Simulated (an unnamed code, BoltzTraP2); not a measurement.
System: Zn2C (invented, antifluorite type), space group Fm-3m.

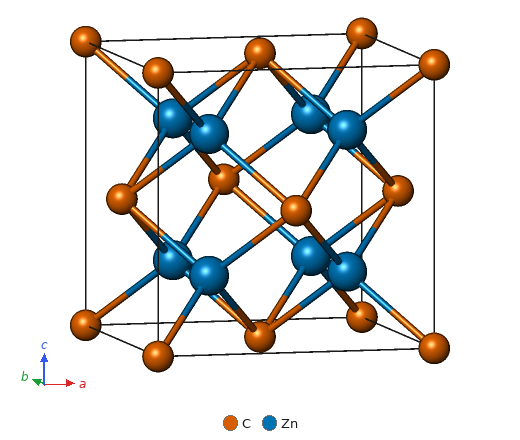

The structure (carbon orange, zinc blue). Some periodic images of atoms are drawn too.

```xyz
3
Lattice="0.0000 2.5351 2.5351 2.5351 0.0000 2.5351 2.5351 2.5351 0.0000" Properties=species:S:1:pos:R:3 pbc="T T T"
C     0.0000    0.0000    0.0000
Zn    1.2676    1.2676    1.2676
Zn    3.8027    3.8027    3.8027
```

Method: DFT LDA, scalar-relativistic, plane waves, PAW (unnamed code). Run with cutoff 420 eV, 12×12×12 k-mesh, fixed occupations. The relaxation-time mobilities include in-scattering, computed again from the inputs after a first pass without it. The continuum model cannot tell whether a carrier traps itself on a few atoms, as holes do in many halides and oxides. Two models stand side by side: the polaron model dresses the carrier and counts polar modes alone, while the relaxation-time model keeps the bare mass and adds acoustic and impurity scattering, so their mobilities need not agree. Hellwarth's formula also reads low where kT is well under the phonon energy, by about 3kT/2ħω.

**Question.** Predict the Born charge (rows field, columns displacement).

Neutrality makes the Born charges add up to zero. The most electronegative element, C, alone carries negative charge. Symmetry leaves 2 kinds of site among the 3 atoms, and equivalent atoms share their principal values. Mean Born charge (rows field, columns displacement): C1 -4.21, Zn2 2.11 e.

Born charge (rows field, columns displacement) (e), principal values of the symmetric part by kind of site:

```
atom  atoms with these values    low  middle   high   mean
  C1                        1  -4.21   -4.21  -4.21  -4.21
 Zn2                        2   2.11    2.11   2.11   2.11
```

In full for C1:

```
-4.21  0.00  0.00
 0.00 -4.21  0.00
 0.00  0.00 -4.21
```

Measured cost of this study's runs, whether or not they are used above (Zn2C, 3 atoms), all on 2 threads of Arm Neoverse V1, shared host:

| program | run | level | k-mesh | cutoff | dense mesh | runs | wall time |
| --- | --- | --- | --- | --- | --- | --- | --- |
| unnamed code | SCF | LDA | 6×6×6 to 10×10×10 | 420 eV | – | 2 | 0.55 to 1.1 s each |
| unnamed code | cell relaxation | LDA | 8×8×8 to 12×12×12 | 420 eV | – | 3 | 4.3 to 5.6 s each |
| unnamed code | SCF (altered settings) | LDA | 12×12×12 | 420 eV | – | 1 | 1.4 s |
| unnamed code | SCF, dense-mesh levels and bands, from a saved state | LDA | 12×12×12 | 420 eV | 20×20×20 | 1 | 4.5 s |
| unnamed code | SCF and states at listed k-points, from a saved state | LDA | 12×12×12 | 420 eV | – | 1 | 3.7 s |
| BoltzTraP2 | BoltzTraP2 interpolation and integration | LDA | – | – | 20×20×20 | 1 | 6 s |
| unnamed code | SCF and states at listed k-points | LDA | 10×10×10 | 420 eV | – | 4 | 1.3 to 2.4 s each |
| unnamed code | relaxation of atoms and states at listed k-points | LDA | 10×10×10 | 420 eV | – | 2 | 6.9 to 7 s each |
| unnamed code | DFPT phonons | LDA | 12×12×12 | 420 eV | – | 1 | 81 s |
| unnamed code | SCF | r2SCAN | 12×12×12 | 500 eV | – | 1 | 4.2 s |
| unnamed code | SCF, dense-mesh levels and bands, from a saved state | r2SCAN | 12×12×12 | 500 eV | 18×18×18 | 1 | 7.9 s |
| unnamed code | SCF and states at listed k-points, from a saved state | r2SCAN | 12×12×12 | 500 eV | – | 1 | 6.9 s |
| BoltzTraP2 | BoltzTraP2 interpolation and integration | r2SCAN | – | – | 18×18×18 | 1 | 6.6 s |

[Launcher and loader lines and one remark on files are left out of these logs.]

[Logs are printed without paths, hosts, clocks, repeated set-up lines and the standing remarks that a program may print on its own settings, such as how far it seeks lower states.]

[Hosts, paths, dates, database ids (printed as entryN), source tags and the programs' standing remarks are cut or masked in the printed files.]
